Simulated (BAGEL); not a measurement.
# CH3FSi (SMILES F[C][SiH3]) at UHF/3-21G (density fitting with qzvpp-jkfit)

Aim: the energy change on altering one bond length of CH3FSi at UHF/3-21G (density fitting with qzvpp-jkfit), from 2 runs. 

The results are computed with BAGEL 1.2.2.

3 further runs of the same task are left out: 1 that didn't finish, 2 set aside as unsound or not needed.

## 1. The structure to begin with

The species is CH3FSi (6 atoms), meant as a triplet with charge 0. As SMILES, `F[C][SiH3]`. Geometry: relaxed at GFN2-xTB.

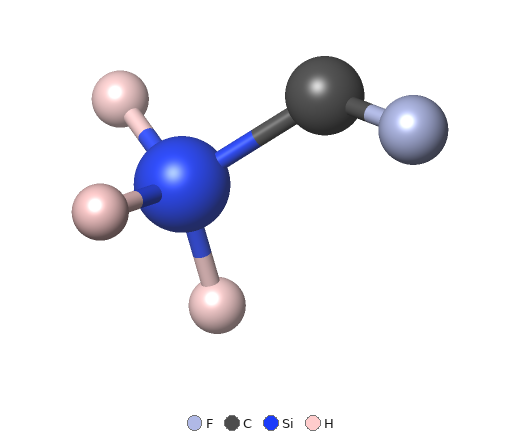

The structure, seen from a chosen angle (fluorine light blue, carbon dark grey, silicon blue, hydrogen pink).

## 2. A single-point energy at UHF/3-21G (density fitting with qzvpp-jkfit)

Input file calc.json:

```json
{ "bagel": [

{
  "title": "molecule",
  "basis": "3-21g",
  "df_basis": "qzvpp-jkfit",
  "angstrom": true,
  "geometry": [
    { "atom": "F", "xyz": [       0.224090,      -1.972460,       1.187430 ] },
    { "atom": "C", "xyz": [       0.716820,      -1.061660,       0.372510 ] },
    { "atom": "Si", "xyz": [      -0.092860,       0.468300,      -0.264490 ] },
    { "atom": "H", "xyz": [      -1.296310,       0.138890,      -1.040580 ] },
    { "atom": "H", "xyz": [       0.933630,       1.077090,      -1.098720 ] },
    { "atom": "H", "xyz": [      -0.485360,       1.349840,       0.843840 ] }
  ]
},

{ "title": "uhf", "nopen": 2 },

{ "title": "print", "file": "orbitals.molden", "orbitals": true }

]}
```

On the command line:

```sh
BAGEL_NUM_THREADS=1 BAGEL calc.json > calc.out
```

The program printed:

```text
* using 1 threads per process

  ===============================================================
  ===============================================================

  *** Geometry ***

  { "atom" : "F", "xyz" : [      0.423469,     -3.727409,      2.243917 ] },
  { "atom" : "C", "xyz" : [      1.354593,     -2.006247,      0.703942 ] },
  { "atom" : "Si", "xyz" : [     -0.175480,      0.884959,     -0.499814 ] },
  { "atom" : "H", "xyz" : [     -2.449671,      0.262464,     -1.966411 ] },
  { "atom" : "H", "xyz" : [      1.764305,      2.035405,     -2.076280 ] },
  { "atom" : "H", "xyz" : [     -0.917197,      2.550828,      1.594626 ] },

  Number of auxiliary basis functions:      334

  Since a DF basis is specified, we compute 2- and 3-index integrals:
    o Being stored without compression. Storage requirement is 0.004 GB

  Number of basis functions:       37
  Number of electrons      :       32

    * METHOD: MOLECULE                             0.06

  *** Open-shell HF ***

  === Nuclear Repulsion ===
    92.5014363361

      * DIIS with orbital gradients will be used.

  === UHF iteration (3-21g) ===
      0       -425.48420857          0.04303950           0.02
      1       -425.55176109          0.02603648           0.02
      2       -425.56899199          0.01582766           0.02
      3       -425.57569808          0.00300318           0.02
      4       -425.57747815          0.00065586           0.02
      5       -425.57761833          0.00016555           0.02
      6       -425.57763413          0.00004585           0.02
      7       -425.57763645          0.00001790           0.02
      8       -425.57763696          0.00000533           0.02
      9       -425.57763700          0.00000279           0.02
     10       -425.57763701          0.00000134           0.02
     11       -425.57763702          0.00000051           0.02
     12       -425.57763702          0.00000024           0.02
     13       -425.57763702          0.00000012           0.02
     14       -425.57763702          0.00000007           0.02
     15       -425.57763702          0.00000002           0.02
     16       -425.57763702          0.00000001           0.02
    * SCF iteration converged.

    * S^2 (UHF) is 2.0135

    * Permanent dipole moment:
           (    0.078040,    -0.597224,     0.355186) a.u.

    * METHOD: UHF                                  0.44

    * METHOD: PRINT                                0.00

  ===============================================================
```

It took 0.66 s on 1 thread of Arm Neoverse V2, shared host.

## 3. The distorted shape

Input file input.json:

```json
{ "bagel": [

{
  "title": "molecule",
  "basis": "3-21g",
  "df_basis": "qzvpp-jkfit",
  "angstrom": "true",
  "geometry": [
    { "atom": "F", "xyz": [    0.585115,   -1.873640,    1.420251 ] },
    { "atom": "C", "xyz": [    1.077845,   -0.962840,    0.605331 ] },
    { "atom": "Si", "xyz": [    0.268165,    0.567120,   -0.031669 ] },
    { "atom": "H", "xyz": [   -1.296310,    0.138890,   -1.040580 ] },
    { "atom": "H", "xyz": [    1.294655,    1.175910,   -0.865899 ] },
    { "atom": "H", "xyz": [   -0.124335,    1.448660,    1.076661 ] }
  ]
},
{
  "title": "uhf",
  "nopen": 2
},
{
  "title": "print",
  "file": "orbitals.molden",
  "orbitals": "true"
}

]}
```

On the command line:

```sh
BAGEL_NUM_THREADS=1 BAGEL input.json > input.out
```

The program printed:

```text
* using 1 threads per process

  ===============================================================
  ===============================================================

  *** Geometry ***

  { "atom" : "F", "xyz" : [      1.105707,     -3.540666,      2.683885 ] },
  { "atom" : "C", "xyz" : [      2.036832,     -1.819504,      1.143910 ] },
  { "atom" : "Si", "xyz" : [      0.506758,      1.071701,     -0.059846 ] },
  { "atom" : "H", "xyz" : [     -2.449671,      0.262464,     -1.966411 ] },
  { "atom" : "H", "xyz" : [      2.446543,      2.222148,     -1.636312 ] },
  { "atom" : "H", "xyz" : [     -0.234959,      2.737571,      2.034594 ] },

  Number of auxiliary basis functions:      334

  Since a DF basis is specified, we compute 2- and 3-index integrals:
    o Being stored without compression. Storage requirement is 0.004 GB

  Number of basis functions:       37
  Number of electrons      :       32

    * METHOD: MOLECULE                             0.06

  *** Open-shell HF ***

  === Nuclear Repulsion ===
    91.0444478884

      * DIIS with orbital gradients will be used.

  === UHF iteration (3-21g) ===
      0       -425.44346193          0.04325931           0.02
      1       -425.51407091          0.02700910           0.02
      2       -425.53344814          0.01662154           0.02
      3       -425.54108188          0.00320068           0.02
      4       -425.54333232          0.00075740           0.02
      5       -425.54351301          0.00022248           0.02
      6       -425.54354087          0.00006630           0.02
      7       -425.54354740          0.00003410           0.02
      8       -425.54355151          0.00001819           0.02
      9       -425.54355307          0.00001439           0.02
     10       -425.54355456          0.00001033           0.02
     11       -425.54355541          0.00000602           0.02
     12       -425.54355565          0.00000221           0.02
     13       -425.54355567          0.00000093           0.02
     14       -425.54355567          0.00000055           0.03
     15       -425.54355568          0.00000018           0.02
     16       -425.54355568          0.00000010           0.02
     17       -425.54355568          0.00000007           0.02
     18       -425.54355568          0.00000006           0.02
     19       -425.54355568          0.00000003           0.02
     20       -425.54355568          0.00000001           0.02
     21       -425.54355568          0.00000001           0.02
    * SCF iteration converged.

    * S^2 (UHF) is 2.0367

    * Permanent dipole moment:
           (   -0.122554,    -0.631381,     0.210457) a.u.

    * METHOD: UHF                                  0.52

    * METHOD: PRINT                                0.00

  ===============================================================
```

Run time: 0.75 s. Hardware: 1 thread of Arm Neoverse V2, shared host.

## 4. Results

At UHF/3-21G (density fitting with qzvpp-jkfit):

```
                                                          quantity          value
                                         first shape: total energy  -425.57764 Eh
                                        first shape: dipole moment         1.78 D
                                                 first shape: ⟨S²⟩          2.014
                                     distorted shape: total energy  -425.54356 Eh
                                    distorted shape: dipole moment         1.72 D
                                             distorted shape: ⟨S²⟩          2.037
energy change with the Si3–H4 bond stretched from 1.469 to 1.910 Å       0.927 eV
```

In words: With the Si3–H4 bond stretched from 1.469 to 1.910 Å the energy rises by 0.93 eV (89.5 kJ/mol). The first shape isn't relaxed at this level, so the change isn't measured from a minimum.
